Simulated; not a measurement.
C$_{2}$H$_{6}$BNOSSi: molecular dynamics (part 1 of 5)

System: C$_{2}$H$_{6}$BNOSSi.
Method: UHF/STO-3G.

It belongs to a series of runs on one base structure; here: dynamics from the start.

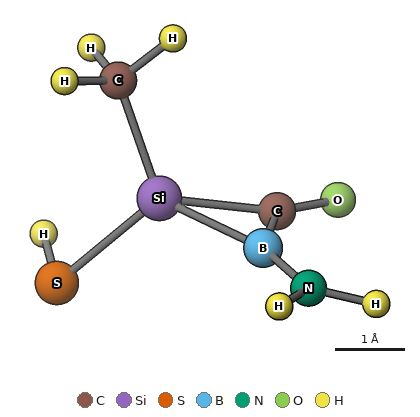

Figure 1. The structure as given in the input (ball-and-stick view, seen at a tilt).

Input file
```yaml
crystal:
  periodic: [false, false, false]
  atoms:
    - { symbol: C, position_ang: [-0.53654, -1.566267, 1.162171] }
    - { symbol: Si, position_ang: [0.416683, -0.486231, -0.029266] }
    - { symbol: S, position_ang: [2.377127, -1.188472, -0.389283] }
    - { symbol: B, position_ang: [-0.052048, 1.331106, -0.321647] }
    - { symbol: "N", position_ang: [-0.086367, 2.661742, -0.01924] }
    - { symbol: C, position_ang: [-0.519696, 0.305904, -1.387973] }
    - { symbol: O, position_ang: [-1.171056, 0.189242, -2.52023] }
    - { symbol: H, position_ang: [-0.60474, -2.587976, 0.80916] }
    - { symbol: H, position_ang: [-0.064764, -1.58808, 2.136756] }
    - { symbol: H, position_ang: [-1.54592, -1.197481, 1.293927] }
    - { symbol: H, position_ang: [2.007161, -2.347687, -0.924834] }
    - { symbol: H, position_ang: [0.347377, 3.076189, 0.805776] }
    - { symbol: H, position_ang: [-0.547018, 3.363112, -0.600617] }
magnetization:
  spin_polarized: true
basis:
  gaussian: { orbitals: STO-3G }
hamiltonian:
  xc: hf
md:
  timestep: 0.25
  n_steps: 150
  ensemble: nvt_nose_hoover
  temperature: 2000.0
  initial_velocities: maxwell_boltzmann
  seed: 288330
```

Run on 1 thread of Arm Neoverse V2, 24 GiB of memory available, shared host.

Command:
```bash
dft run input.yaml --threads 1 --pin off --max-ram 2048MiB --backend cpu --events-out ev --progress --plain --runs-dir out
```

What the program printed
```
Engine: dft, aarch64-unknown-linux-gnu
Functional definition: HF
  exchange = exact_x
  correlation = 0
684 factors; integrals over basis functions are off by at most 2.6e-5 eV
mean field evaluation 1: about -24729.3511 eV, gradient 2.7e1 eV
mean field evaluation 2: about -24729.4813 eV, gradient 2.7e1 eV
mean field evaluation 4: about -24735.1232 eV, gradient 2.6e0 eV
mean field evaluation 8: about -24735.2469 eV, gradient 5.4e-2 eV
mean field evaluation 16: about -24735.2354 eV, gradient 6.5e-1 eV
mean field evaluation 32: about -24735.9649 eV, gradient 1.2e-5 eV
mean field evaluation 64: about -24735.7473 eV, gradient 6.8e-1 eV
mean field evaluation 96: about -24735.2436 eV, gradient 6.2e-4 eV
mean field -24735.96492967 eV, -909.0299445263 hartree, gradient 1.2e-5 eV, S^2 0.604973; 6 other end points of the search recorded, 0 dependent functions left out
the calculation of the forces begins
reference -24735.96492967 eV, -909.0299445263 hartree; 34, 34 occupied and 15, 15 virtual orbitals, 684 factors
md step     0: t =     0.00 fs  T =  2000.0 K  F+E_penalty+E_count = -24735.96492967 eV  E_kin = 2.843720 eV  conserved = -24733.12120970 eV  (232 SCF iters)
these checks for a lower state are left out or cut short: starts, cluster_reference, orbital_swaps, neighbouring_geometries, increment
684 factors; integrals over basis functions are off by at most 2.6e-5 eV
mean field -24735.95387929 eV, -909.0295384322 hartree, gradient 1.7e-5 eV, S^2 0.592234; 0 other end points of the search recorded, 0 dependent functions left out
the calculation of the forces begins
reference -24735.95387929 eV, -909.0295384322 hartree; 34, 34 occupied and 15, 15 virtual orbitals, 684 factors
md step     1: t =     0.25 fs  T =  1992.3 K  F+E_penalty+E_count = -24735.95387929 eV  E_kin = 2.832743 eV  conserved = -24733.12113596 eV  (45 SCF iters)
[... from here on the SCF iterations and repeated set-up lines of each step are left out, up to the last step ...]
md step     2: t =     0.50 fs  T =  1970.1 K  F+E_penalty+E_count = -24735.92222565 eV  E_kin = 2.801276 eV  conserved = -24733.12094948 eV  (44 SCF iters)
md step     3: t =     0.75 fs  T =  1935.6 K  F+E_penalty+E_count = -24735.87286915 eV  E_kin = 2.752181 eV  conserved = -24733.12068956 eV  (47 SCF iters)
md step     4: t =     1.00 fs  T =  1891.5 K  F+E_penalty+E_count = -24735.80989697 eV  E_kin = 2.689506 eV  conserved = -24733.12039379 eV  (47 SCF iters)
md step     5: t =     1.25 fs  T =  1841.2 K  F+E_penalty+E_count = -24735.73799464 eV  E_kin = 2.617906 eV  conserved = -24733.12009460 eV  (48 SCF iters)
md step     6: t =     1.50 fs  T =  1787.9 K  F+E_penalty+E_count = -24735.66193880 eV  E_kin = 2.542135 eV  conserved = -24733.11981580 eV  (50 SCF iters)
md step     7: t =     1.75 fs  T =  1734.8 K  F+E_penalty+E_count = -24735.58620510 eV  E_kin = 2.466652 eV  conserved = -24733.11957472 eV  (50 SCF iters)
md step     8: t =     2.00 fs  T =  1684.6 K  F+E_penalty+E_count = -24735.51468114 eV  E_kin = 2.395333 eV  conserved = -24733.11938287 eV  (51 SCF iters)
md step     9: t =     2.25 fs  T =  1639.6 K  F+E_penalty+E_count = -24735.45046868 eV  E_kin = 2.331273 eV  conserved = -24733.11924765 eV  (50 SCF iters)
md step    10: t =     2.50 fs  T =  1601.2 K  F+E_penalty+E_count = -24735.39575262 eV  E_kin = 2.276652 eV  conserved = -24733.11917413 eV  (51 SCF iters)
md step    11: t =     2.75 fs  T =  1570.2 K  F+E_penalty+E_count = -24735.35171709 eV  E_kin = 2.232653 eV  conserved = -24733.11916533 eV  (51 SCF iters)
md step    12: t =     3.00 fs  T =  1546.9 K  F+E_penalty+E_count = -24735.31849897 eV  E_kin = 2.199411 eV  conserved = -24733.11922190 eV  (51 SCF iters)
md step    13: t =     3.25 fs  T =  1530.4 K  F+E_penalty+E_count = -24735.29517777 eV  E_kin = 2.176007 eV  conserved = -24733.11934285 eV  (51 SCF iters)
md step    14: t =     3.50 fs  T =  1519.5 K  F+E_penalty+E_count = -24735.27980628 eV  E_kin = 2.160499 eV  conserved = -24733.11952391 eV  (50 SCF iters)
md step    15: t =     3.75 fs  T =  1512.1 K  F+E_penalty+E_count = -24735.26950058 eV  E_kin = 2.150012 eV  conserved = -24733.11975552 eV  (51 SCF iters)
md step    16: t =     4.00 fs  T =  1505.7 K  F+E_penalty+E_count = -24735.26061475 eV  E_kin = 2.140918 eV  conserved = -24733.12002033 eV  (51 SCF iters)
md step    17: t =     4.25 fs  T =  1497.4 K  F+E_penalty+E_count = -24735.24903398 eV  E_kin = 2.129128 eV  conserved = -24733.12029333 eV  (51 SCF iters)
md step    18: t =     4.50 fs  T =  1484.3 K  F+E_penalty+E_count = -24735.23060666 eV  E_kin = 2.110525 eV  conserved = -24733.12053763 eV  (51 SCF iters)
md step    19: t =     4.75 fs  T =  1464.0 K  F+E_penalty+E_count = -24735.20173649 eV  E_kin = 2.081561 eV  conserved = -24733.12070729 eV  (51 SCF iters)
md step    20: t =     5.00 fs  T =  1434.7 K  F+E_penalty+E_count = -24735.16009981 eV  E_kin = 2.039960 eV  conserved = -24733.12075311 eV  (51 SCF iters)
md step    21: t =     5.25 fs  T =  1396.4 K  F+E_penalty+E_count = -24735.10539194 eV  E_kin = 1.985457 eV  conserved = -24733.12063413 eV  (52 SCF iters)
md step    22: t =     5.50 fs  T =  1350.6 K  F+E_penalty+E_count = -24735.03991804 eV  E_kin = 1.920374 eV  conserved = -24733.12033442 eV  (51 SCF iters)
md step    23: t =     5.75 fs  T =  1301.0 K  F+E_penalty+E_count = -24734.96877114 eV  E_kin = 1.849775 eV  conserved = -24733.11988221 eV  (52 SCF iters)
md step    24: t =     6.00 fs  T =  1252.6 K  F+E_penalty+E_count = -24734.89933501 eV  E_kin = 1.780964 eV  conserved = -24733.11935740 eV  (51 SCF iters)
md step    25: t =     6.25 fs  T =  1211.2 K  F+E_penalty+E_count = -24734.84000372 eV  E_kin = 1.722213 eV  conserved = -24733.11888109 eV  (51 SCF iters)
md step    26: t =     6.50 fs  T =  1182.2 K  F+E_penalty+E_count = -24734.79830160 eV  E_kin = 1.680922 eV  conserved = -24733.11858098 eV  (50 SCF iters)
md step    27: t =     6.75 fs  T =  1168.7 K  F+E_penalty+E_count = -24734.77893421 eV  E_kin = 1.661708 eV  conserved = -24733.11854404 eV  (50 SCF iters)
md step    28: t =     7.00 fs  T =  1171.1 K  F+E_penalty+E_count = -24734.78247295 eV  E_kin = 1.665135 eV  conserved = -24733.11878023 eV  (49 SCF iters)
md step    29: t =     7.25 fs  T =  1186.9 K  F+E_penalty+E_count = -24734.80520189 eV  E_kin = 1.687560 eV  conserved = -24733.11921918 eV  (48 SCF iters)
md step    30: t =     7.50 fs  T =  1211.2 K  F+E_penalty+E_count = -24734.84017644 eV  E_kin = 1.722157 eV  conserved = -24733.11974155 eV  (48 SCF iters)
md step    31: t =     7.75 fs  T =  1238.3 K  F+E_penalty+E_count = -24734.87903858 eV  E_kin = 1.760692 eV  conserved = -24733.12022685 eV  (49 SCF iters)
md step    32: t =     8.00 fs  T =  1262.7 K  F+E_penalty+E_count = -24734.91389238 eV  E_kin = 1.795356 eV  conserved = -24733.12058557 eV  (50 SCF iters)
md step    33: t =     8.25 fs  T =  1280.1 K  F+E_penalty+E_count = -24734.93869349 eV  E_kin = 1.820141 eV  conserved = -24733.12078164 eV  (49 SCF iters)
md step    34: t =     8.50 fs  T =  1288.1 K  F+E_penalty+E_count = -24734.94988898 eV  E_kin = 1.831488 eV  conserved = -24733.12082031 eV  (49 SCF iters)
md step    35: t =     8.75 fs  T =  1285.8 K  F+E_penalty+E_count = -24734.94640342 eV  E_kin = 1.828288 eV  conserved = -24733.12073319 eV  (50 SCF iters)
md step    36: t =     9.00 fs  T =  1274.0 K  F+E_penalty+E_count = -24734.92919978 eV  E_kin = 1.811463 eV  conserved = -24733.12056134 eV  (50 SCF iters)
md step    37: t =     9.25 fs  T =  1254.2 K  F+E_penalty+E_count = -24734.90066948 eV  E_kin = 1.783362 eV  conserved = -24733.12034320 eV  (50 SCF iters)
md step    38: t =     9.50 fs  T =  1228.8 K  F+E_penalty+E_count = -24734.86403463 eV  E_kin = 1.747177 eV  conserved = -24733.12010995 eV  (50 SCF iters)
md step    39: t =     9.75 fs  T =  1200.1 K  F+E_penalty+E_count = -24734.82285224 eV  E_kin = 1.706441 eV  conserved = -24733.11988322 eV  (50 SCF iters)
md step    40: t =    10.00 fs  T =  1170.8 K  F+E_penalty+E_count = -24734.78064811 eV  E_kin = 1.664665 eV  conserved = -24733.11967731 eV  (47 SCF iters)
md step    41: t =    10.25 fs  T =  1142.9 K  F+E_penalty+E_count = -24734.74066267 eV  E_kin = 1.625081 eV  conserved = -24733.11950284 eV  (46 SCF iters)
md step    42: t =    10.50 fs  T =  1118.6 K  F+E_penalty+E_count = -24734.70567269 eV  E_kin = 1.590457 eV  conserved = -24733.11936618 eV  (47 SCF iters)
md step    43: t =    10.75 fs  T =  1099.2 K  F+E_penalty+E_count = -24734.67786688 eV  E_kin = 1.562979 eV  conserved = -24733.11927295 eV  (46 SCF iters)
md step    44: t =    11.00 fs  T =  1086.0 K  F+E_penalty+E_count = -24734.65874568 eV  E_kin = 1.544142 eV  conserved = -24733.11922767 eV  (46 SCF iters)
md step    45: t =    11.25 fs  T =  1079.3 K  F+E_penalty+E_count = -24734.64903916 eV  E_kin = 1.534674 eV  conserved = -24733.11923527 eV  (46 SCF iters)
md step    46: t =    11.50 fs  T =  1079.2 K  F+E_penalty+E_count = -24734.64863613 eV  E_kin = 1.534463 eV  conserved = -24733.11929811 eV  (48 SCF iters)
md step    47: t =    11.75 fs  T =  1084.9 K  F+E_penalty+E_count = -24734.65654301 eV  E_kin = 1.542514 eV  conserved = -24733.11941778 eV  (48 SCF iters)
md step    48: t =    12.00 fs  T =  1095.0 K  F+E_penalty+E_count = -24734.67087972 eV  E_kin = 1.556952 eV  conserved = -24733.11959081 eV  (47 SCF iters)
md step    49: t =    12.25 fs  T =  1107.8 K  F+E_penalty+E_count = -24734.68894800 eV  E_kin = 1.575090 eV  conserved = -24733.11980799 eV  (48 SCF iters)
md step    50: t =    12.50 fs  T =  1120.8 K  F+E_penalty+E_count = -24734.70739724 eV  E_kin = 1.593594 eV  conserved = -24733.12005146 eV  (49 SCF iters)
md step    51: t =    12.75 fs  T =  1131.5 K  F+E_penalty+E_count = -24734.72252366 eV  E_kin = 1.608788 eV  conserved = -24733.12029488 eV  (52 SCF iters)
md step    52: t =    13.00 fs  T =  1137.3 K  F+E_penalty+E_count = -24734.73071507 eV  E_kin = 1.617097 eV  conserved = -24733.12049933 eV  (50 SCF iters)
md step    53: t =    13.25 fs  T =  1136.3 K  F+E_penalty+E_count = -24734.72904836 eV  E_kin = 1.615641 eV  conserved = -24733.12062066 eV  (51 SCF iters)
md step    54: t =    13.50 fs  T =  1127.3 K  F+E_penalty+E_count = -24734.71596918 eV  E_kin = 1.602905 eV  conserved = -24733.12061628 eV  (50 SCF iters)
md step    55: t =    13.75 fs  T =  1110.8 K  F+E_penalty+E_count = -24734.69192903 eV  E_kin = 1.579367 eV  conserved = -24733.12045730 eV  (50 SCF iters)
md step    56: t =    14.00 fs  T =  1088.6 K  F+E_penalty+E_count = -24734.65977696 eV  E_kin = 1.547873 eV  conserved = -24733.12014640 eV  (52 SCF iters)
md step    57: t =    14.25 fs  T =  1064.5 K  F+E_penalty+E_count = -24734.62465942 eV  E_kin = 1.513519 eV  conserved = -24733.11973106 eV  (50 SCF iters)
md step    58: t =    14.50 fs  T =  1042.9 K  F+E_penalty+E_count = -24734.59324687 eV  E_kin = 1.482885 eV  conserved = -24733.11930171 eV  (51 SCF iters)
md step    59: t =    14.75 fs  T =  1028.7 K  F+E_penalty+E_count = -24734.57231300 eV  E_kin = 1.462633 eV  conserved = -24733.11897278 eV  (50 SCF iters)
md step    60: t =    15.00 fs  T =  1025.3 K  F+E_penalty+E_count = -24734.56698336 eV  E_kin = 1.457791 eV  conserved = -24733.11884410 eV  (51 SCF iters)
md step    61: t =    15.25 fs  T =  1034.1 K  F+E_penalty+E_count = -24734.57922825 eV  E_kin = 1.470288 eV  conserved = -24733.11896084 eV  (50 SCF iters)
md step    62: t =    15.50 fs  T =  1053.8 K  F+E_penalty+E_count = -24734.60718705 eV  E_kin = 1.498297 eV  conserved = -24733.11929368 eV  (50 SCF iters)
md step    63: t =    15.75 fs  T =  1080.7 K  F+E_penalty+E_count = -24734.64561094 eV  E_kin = 1.536664 eV  conserved = -24733.11975127 eV  (51 SCF iters)
md step    64: t =    16.00 fs  T =  1110.0 K  F+E_penalty+E_count = -24734.68724280 eV  E_kin = 1.578250 eV  conserved = -24733.12021735 eV  (51 SCF iters)
md step    65: t =    16.25 fs  T =  1136.3 K  F+E_penalty+E_count = -24734.72459102 eV  E_kin = 1.615664 eV  conserved = -24733.12059168 eV  (51 SCF iters)
md step    66: t =    16.50 fs  T =  1155.4 K  F+E_penalty+E_count = -24734.75148974 eV  E_kin = 1.642797 eV  conserved = -24733.12081452 eV  (51 SCF iters)
md step    67: t =    16.75 fs  T =  1164.5 K  F+E_penalty+E_count = -24734.76405624 eV  E_kin = 1.655776 eV  conserved = -24733.12087417 eV  (51 SCF iters)
md step    68: t =    17.00 fs  T =  1162.7 K  F+E_penalty+E_count = -24734.76094896 eV  E_kin = 1.653234 eV  conserved = -24733.12079175 eV  (49 SCF iters)
md step    69: t =    17.25 fs  T =  1150.6 K  F+E_penalty+E_count = -24734.74308844 eV  E_kin = 1.636047 eV  conserved = -24733.12060713 eV  (49 SCF iters)
md step    70: t =    17.50 fs  T =  1130.0 K  F+E_penalty+E_count = -24734.71307295 eV  E_kin = 1.606765 eV  conserved = -24733.12036431 eV  (48 SCF iters)
md step    71: t =    17.75 fs  T =  1103.5 K  F+E_penalty+E_count = -24734.67451101 eV  E_kin = 1.568955 eV  conserved = -24733.12010119 eV  (49 SCF iters)
md step    72: t =    18.00 fs  T =  1073.7 K  F+E_penalty+E_count = -24734.63141930 eV  E_kin = 1.526603 eV  conserved = -24733.11984714 eV  (49 SCF iters)
md step    73: t =    18.25 fs  T =  1043.4 K  F+E_penalty+E_count = -24734.58774900 eV  E_kin = 1.483640 eV  conserved = -24733.11962188 eV  (49 SCF iters)
md step    74: t =    18.50 fs  T =  1015.3 K  F+E_penalty+E_count = -24734.54705447 eV  E_kin = 1.443607 eV  conserved = -24733.11943729 eV  (50 SCF iters)
md step    75: t =    18.75 fs  T =   991.3 K  F+E_penalty+E_count = -24734.51228248 eV  E_kin = 1.409446 eV  conserved = -24733.11929979 eV  (49 SCF iters)
md step    76: t =    19.00 fs  T =   972.9 K  F+E_penalty+E_count = -24734.48564909 eV  E_kin = 1.383373 eV  conserved = -24733.11921266 eV  (46 SCF iters)
md step    77: t =    19.25 fs  T =   961.3 K  F+E_penalty+E_count = -24734.46857246 eV  E_kin = 1.366806 eV  conserved = -24733.11917782 eV  (50 SCF iters)
md step    78: t =    19.50 fs  T =   956.7 K  F+E_penalty+E_count = -24734.46167653 eV  E_kin = 1.360332 eV  conserved = -24733.11923596 eV  (49 SCF iters)
md step    79: t =    19.75 fs  T =   959.1 K  F+E_penalty+E_count = -24734.46461236 eV  E_kin = 1.363685 eV  conserved = -24733.11930702 eV  (49 SCF iters)
md step    80: t =    20.00 fs  T =   967.6 K  F+E_penalty+E_count = -24734.47629728 eV  E_kin = 1.375746 eV  conserved = -24733.11943083 eV  (46 SCF iters)
md step    81: t =    20.25 fs  T =   980.8 K  F+E_penalty+E_count = -24734.49477787 eV  E_kin = 1.394569 eV  conserved = -24733.11960367 eV  (49 SCF iters)
md step    82: t =    20.50 fs  T =   996.9 K  F+E_penalty+E_count = -24734.51734360 eV  E_kin = 1.417453 eV  conserved = -24733.11981785 eV  (49 SCF iters)
md step    83: t =    20.75 fs  T =  1013.5 K  F+E_penalty+E_count = -24734.54067705 eV  E_kin = 1.441096 eV  conserved = -24733.12005767 eV  (49 SCF iters)
md step    84: t =    21.00 fs  T =  1028.1 K  F+E_penalty+E_count = -24734.56112161 eV  E_kin = 1.461868 eV  conserved = -24733.12029844 eV  (49 SCF iters)
md step    85: t =    21.25 fs  T =  1038.2 K  F+E_penalty+E_count = -24734.57509022 eV  E_kin = 1.476214 eV  conserved = -24733.12050461 eV  (51 SCF iters)
md step    86: t =    21.50 fs  T =  1041.7 K  F+E_penalty+E_count = -24734.57962519 eV  E_kin = 1.481217 eV  conserved = -24733.12063390 eV  (51 SCF iters)
md step    87: t =    21.75 fs  T =  1037.5 K  F+E_penalty+E_count = -24734.57305799 eV  E_kin = 1.475248 eV  conserved = -24733.12064225 eV  (50 SCF iters)
md step    88: t =    22.00 fs  T =  1025.8 K  F+E_penalty+E_count = -24734.55566073 eV  E_kin = 1.458604 eV  conserved = -24733.12049868 eV  (49 SCF iters)
md step    89: t =    22.25 fs  T =  1008.5 K  F+E_penalty+E_count = -24734.53008291 eV  E_kin = 1.433936 eV  conserved = -24733.12020033 eV  (49 SCF iters)
md step    90: t =    22.50 fs  T =   989.0 K  F+E_penalty+E_count = -24734.50133433 eV  E_kin = 1.406209 eV  conserved = -24733.11978743 eV  (213 SCF iters)
md step    91: t =    22.75 fs  T =   972.0 K  F+E_penalty+E_count = -24734.47611192 eV  E_kin = 1.382036 eV  conserved = -24733.11934508 eV  (49 SCF iters)
md step    92: t =    23.00 fs  T =   962.4 K  F+E_penalty+E_count = -24734.46146169 eV  E_kin = 1.368354 eV  conserved = -24733.11898494 eV  (49 SCF iters)
md step    93: t =    23.25 fs  T =   964.1 K  F+E_penalty+E_count = -24734.46306232 eV  E_kin = 1.370745 eV  conserved = -24733.11880919 eV  (51 SCF iters)
md step    94: t =    23.50 fs  T =   978.9 K  F+E_penalty+E_count = -24734.48367672 eV  E_kin = 1.391928 eV  conserved = -24733.11887020 eV  (47 SCF iters)
md step    95: t =    23.75 fs  T =  1006.4 K  F+E_penalty+E_count = -24734.52235863 eV  E_kin = 1.430983 eV  conserved = -24733.11914961 eV  (42 SCF iters)
md step    96: t =    24.00 fs  T =  1043.4 K  F+E_penalty+E_count = -24734.57472300 eV  E_kin = 1.483612 eV  conserved = -24733.11956819 eV  (48 SCF iters)
md step    97: t =    24.25 fs  T =  1085.4 K  F+E_penalty+E_count = -24734.63413843 eV  E_kin = 1.543294 eV  conserved = -24733.12002021 eV  (47 SCF iters)
md step    98: t =    24.50 fs  T =  1127.3 K  F+E_penalty+E_count = -24734.69334048 eV  E_kin = 1.602861 eV  conserved = -24733.12041169 eV  (47 SCF iters)
md step    99: t =    24.75 fs  T =  1164.6 K  F+E_penalty+E_count = -24734.74589682 eV  E_kin = 1.655938 eV  conserved = -24733.12068438 eV  (47 SCF iters)
md step   100: t =    25.00 fs  T =  1194.1 K  F+E_penalty+E_count = -24734.78715514 eV  E_kin = 1.697886 eV  conserved = -24733.12081953 eV  (49 SCF iters)
md step   101: t =    25.25 fs  T =  1214.0 K  F+E_penalty+E_count = -24734.81459503 eV  E_kin = 1.726170 eV  conserved = -24733.12082761 eV  (49 SCF iters)
md step   102: t =    25.50 fs  T =  1223.9 K  F+E_penalty+E_count = -24734.82771784 eV  E_kin = 1.740256 eV  conserved = -24733.12073502 eV  (49 SCF iters)
```

Run time: the run behind this (13 atoms in its input) needed 4 min of wall time on one thread of Arm Neoverse V2. The machine was shared, and the program was a development build.
